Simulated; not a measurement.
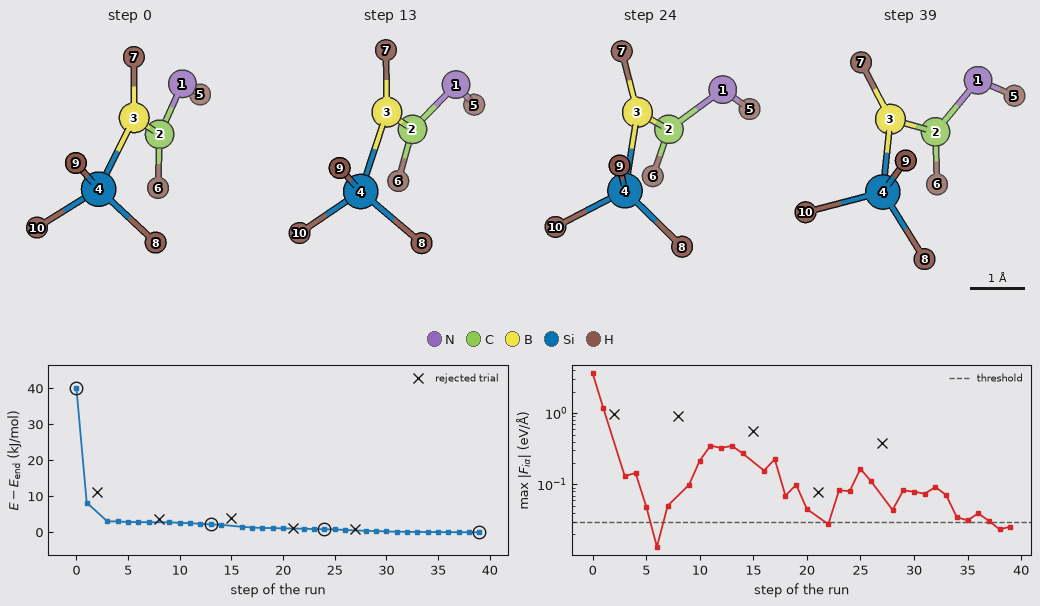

Frames of a relaxation of CH$_{6}$BNSi (coarse preliminary run), marked on the history of the run. A ball-and-stick model, seen from a free direction.

The start comes from a force field.

The calculation used an electronic-structure code, RKS PBE-D4/def2-SVP.

The input:
```yaml
crystal:
  periodic: [false, false, false]
  atoms:
    - {symbol: N, position_ang: [-0.534400, 1.273400, -1.997400]}
    - {symbol: C, position_ang: [-0.672600, 0.609900, -0.943500]}
    - {symbol: B, position_ang: [0.596400, 0.137800, -0.229700]}
    - {symbol: Si, position_ang: [0.580400, -0.921500, 1.395700]}
    - {symbol: H, position_ang: [-1.430900, 1.630400, -2.513600]}
    - {symbol: H, position_ang: [-1.642100, 0.360500, -0.542900]}
    - {symbol: H, position_ang: [1.718700, 0.425600, -0.641400]}
    - {symbol: H, position_ang: [-0.176400, -2.162200, 1.098400]}
    - {symbol: H, position_ang: [1.862900, -1.230300, 1.924200]}
    - {symbol: H, position_ang: [-0.218800, -0.174900, 2.453100]}
basis:
  gaussian: {orbitals: def2-SVP}
hamiltonian: {xc: pbe, dispersion: d4}
relax: {f_tol: 0.03, max_steps: 200}
```

Launched with:
```bash
dft run in.yaml --threads 2 --pin off --events-out ev --progress --plain --max-ram 4352MiB
```

Question: What happens along the run?

Answer: The energy falls by 40.2 kJ/mol in 34 accepted moves (39 points after the start). The largest force component goes from 3.6 to 0.026 eV/Å. The line search rejected the trial steps at points 2, 8, 15, 21, 27 of the run, counted from 0. The forces were under the threshold at step 6 (counted from 0), but the run went on from there. The largest move after the best rigid fit is that of H7, 1.15 Å. Largest moves by element: H 1.15 Å, B 0.52 Å, N 0.40 Å, C 0.16 Å, Si 0.10 Å. Near-neighbour distances that change, for instance: Si4–H9 1.421 → 1.509 Å, B3–Si4 1.940 → 2.027 Å, N1–H5 1.094 → 1.040 Å, N1–C2 1.253 → 1.295 Å. Among the angles between lasting bonds that change: C2–N1–H5 118.6° → 110.8°, B3–Si4–H8 107.0° → 114.8°, B3–Si4–H9 115.0° → 110.6°. Among other motions, groups turn about B3–Si4 by about 60°, C2–B3 by about 40°. From step 0 to 13: H6 moves most (0.44 Å), energy −38.0 kJ/mol. From step 13 to 24: H7 moves most (0.46 Å), energy −1.33 kJ/mol. From step 24 to 39: H10 moves most (0.61 Å), energy −0.85 kJ/mol.

The run behind this (10 atoms in its input) took 1.8 min of wall time on 2 threads of Arm Neoverse N1. The host was shared, so the time is rough. The program was a development build.
